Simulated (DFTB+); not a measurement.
# H2O: excited-state calculation

The run: excited-state calculation of H2O, SMILES O. Method and program: DFTB2, R-SCC (DFTB+ 25.1).

The geometry comes from this level: PBE0-D4/def2-TZVP.

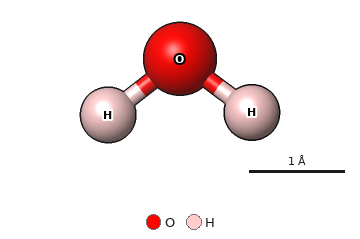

**Figure 1.** The structure as given in the input (ball-and-stick view, seen at a tilt).

Input (dftb_in.hsd)
```
# DFTB2 excited states
Geometry = xyzFormat {
  <<< "input.xyz"
}

Hamiltonian = DFTB {
  SCC = Yes
  SlaterKosterFiles = Type2FileNames {
    Prefix = "slakos/"
    Separator = ""
    Suffix = ".spl"
    LowerCaseTypeName = Yes
  }
  MaxAngularMomentum = {
    O = "p"
    H = "s"
  }
  SCCTolerance = 1e-08
}

ExcitedState = {
  Casida = {
    NrOfExcitations = 3
    Symmetry = Singlet
    Diagonaliser = Stratmann {}
  }
}

Options = {
  WriteResultsTag = Yes
}

ParserOptions = {
  ParserVersion = 14
}
```

File input.xyz
```
3

O     -0.302700     0.200200    -0.140600
H      0.466500     0.548400     0.315300
H     -0.163800    -0.748600    -0.174700
```

Launch command:
```bash
dftb+ > dftb.out
```

Output
```
|  DFTB+ development version (commit: a23bfb2)

Reading input file 'dftb_in.hsd'
Parser version: 14

--------------------------------------------------------------------------------
Reading SK-files:
./slakos/oo.spl
./slakos/oh.spl
./slakos/hh.spl
Done.

Processed input in HSD format written to 'dftb_pin.hsd'

Starting initialization...
--------------------------------------------------------------------------------
OpenMP threads:              1
Chosen random seed:          2067299
Current stacksize:           unlimited
Mode:                        Static calculation
Self consistent charges:     Yes
SCC-tolerance:                 0.100000E-07
Max. scc iterations:                    100
Shell resolved Hubbard:      No
Spin polarisation:           No
Nr. of up electrons:             4.000000
Nr. of down electrons:           4.000000
Periodic boundaries:         No
Electronic solver:           Relatively robust
Casida solver:               Stratmann, SubSpace:   20
Mixer:                       Broyden mixer
Mixing parameter:                  0.200000
Nr. of chrg. vec. in memory:            100
Max. SCC-cycles:                        100
Electronic temperature:              0.100000E-07 H      0.272114E-06 eV
Initial charges:             Set automatically (system chrg:   0.000E+00)
Included shells:             O:  s, p
                             H:  s
Extra options:
                             Mulliken analysis

--------------------------------------------------------------------------------

***  Geometry step: 0

 iSCC Total electronic   Diff electronic      SCC error
    1   -0.41382517E+01    0.00000000E+00    0.75797530E+00
    2   -0.41434927E+01   -0.41382517E+01    0.54951392E+00
    3   -0.41494230E+01   -0.52410350E-02    0.56443386E-02
    4   -0.41494237E+01   -0.59303494E-02    0.56600456E-04
    5   -0.41494237E+01   -0.64030330E-06    0.30038727E-05
    6   -0.41494237E+01   -0.64565242E-10    0.10531865E-07
    7   -0.41494237E+01   -0.25401903E-12    0.53290705E-14

>> Stratmann diagonalisation of response matrix
   Total dimension of A+B:      8 inital subspace:      8
>> Stratmann converged

Total Energy:                       -4.0717848945 H         -110.7989 eV
Extrapolated to 0K:                 -4.0717848945 H         -110.7989 eV
Total Mermin free energy:           -4.0717848945 H         -110.7989 eV
Force related energy:               -4.0717848945 H         -110.7989 eV

--------------------------------------------------------------------------------
--------------------------------------------------------------------------------
SCC                                    +       0.01 ( 74.7%)       0.30 ( 98.7%)
--------------------------------------------------------------------------------
Missing                                +       0.00 ( 25.3%)       0.00 (  1.3%)
Total                                  =       0.01 (100.0%)       0.30 (100.0%)
--------------------------------------------------------------------------------
```

File detailed.out
```
Fermi distribution function

Calculation with static geometry

********************************************************************************
 iSCC Total electronic   Diff electronic      SCC error
    7   -0.41494237E+01   -0.25401903E-12    0.53290705E-14
********************************************************************************

 Total charge:    -0.00000000

 Atomic gross charges (e)
 Atom           Charge
    1      -0.54714213
    2       0.27356628
    3       0.27357585

Nr. of electrons (up):      8.00000000
Atom populations (up)
 Atom       Population
    1       6.54714213
    2       0.72643372
    3       0.72642415

l-shell populations (up)
 Atom Sh.   l       Population
    1   1   0       1.72438251
    1   2   1       4.82275962
    2   1   0       0.72643372
    3   1   0       0.72642415

Orbital populations (up)
 Atom Sh.   l   m       Population  Label
    1   1   0   0       1.72438251  s
    1   2   1  -1       1.30145518  p_y
    1   2   1   0       1.86905000  p_z
    1   2   1   1       1.65225444  p_x
    2   1   0   0       0.72643372  s
    3   1   0   0       0.72642415  s

Fermi level:                         0.0812896477 H            2.2120 eV
Band energy:                        -3.6047652043 H          -98.0907 eV
TS:                                  0.0000000000 H            0.0000 eV
Band free energy (E-TS):            -3.6047652043 H          -98.0907 eV
Extrapolated E(0K):                 -3.6047652043 H          -98.0907 eV
Input / Output electrons (q):      8.0000000000      8.0000000000

Energy H0:                          -4.1705348321 H         -113.4860 eV
Energy SCC:                          0.0211111428 H            0.5745 eV
Total Electronic energy:            -4.1494236893 H         -112.9116 eV
Repulsive energy:                    0.0776387947 H            2.1127 eV
Total energy:                       -4.0717848945 H         -110.7989 eV
Extrapolated to 0:                  -4.0717848945 H         -110.7989 eV
Total Mermin free energy:           -4.0717848945 H         -110.7989 eV
Force related energy:               -4.0717848945 H         -110.7989 eV

Non-constrained calculation

SCC converged

Dipole moment:    0.46945871   -0.31050652    0.21805535 au
Dipole moment:    1.19324511   -0.78922891    0.55424146 Debye
```

File band.out
```
 KPT            1  SPIN            1  KWEIGHT    1.0000000000000000
     1    -22.8692  2.00000
     2    -11.1126  2.00000
     3     -8.3315  2.00000
     4     -6.7320  2.00000
     5     11.1560  0.00000
     6     16.0342  0.00000
```

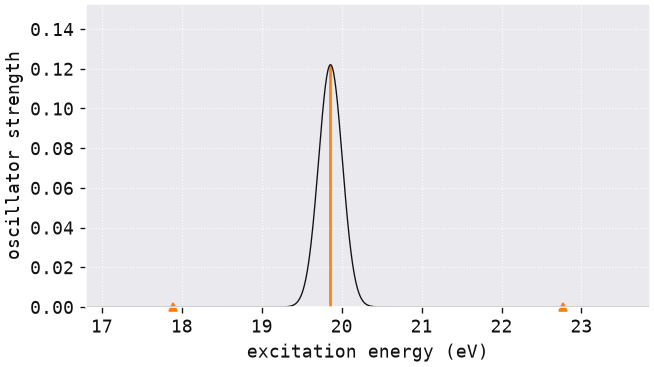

**Figure 2.** Computed excitations as sticks (degenerate states added up, dark ones marked on the axis), with a Gaussian envelope of 0.35 eV full width at half maximum, scaled to the tallest. Of the 3 states the lowest lies at 17.89 eV (f = 0.000); the strongest line is at 19.86 eV, or 62 nm (f = 0.122).

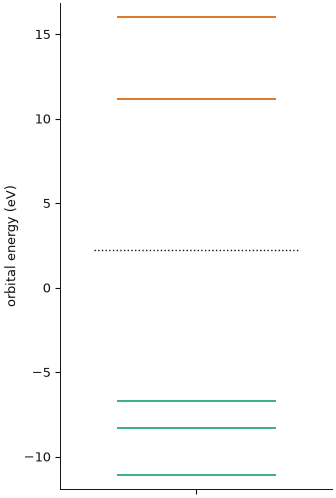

**Figure 3.** Orbital energies near the frontier; the dotted line parts filled from empty levels, and levels within 0.02 eV of each other stand side by side. Highest filled −6.73 eV, lowest empty 11.16 eV, 17.89 eV apart.

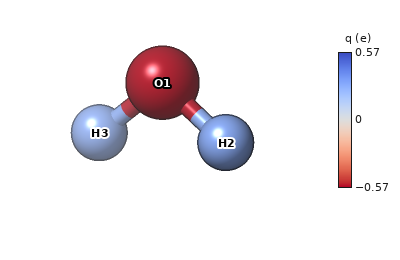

**Figure 4.** Mulliken charges, as the colour of each atom (ball-and-stick view, seen at a tilt; atoms are numbered from 1 in the order of the input). By element: O −0.55 and H +0.27 e.

Key numbers

- outcome: converged
- total energy: −4.071785 hartree
- basis functions: 6
- HOMO: −6.73 eV
- LUMO: 11.16 eV
- dipole moment: 1.53 D
- lowest excitation: 17.89 eV
- hardware: 1 thread of Intel Xeon @ 2.50GHz (Skylake/Cascade Lake), 189 GiB of memory available, shared host
- peak memory: 0.07 GiB

Notes

Settings noted for this run: roots.

The DFTB+ run behind this (3 atoms in its input) needed 0.42 s on one thread of Intel Xeon at 2.5 GHz (Skylake/Cascade Lake). The machine was shared with other jobs, which can slow a run.
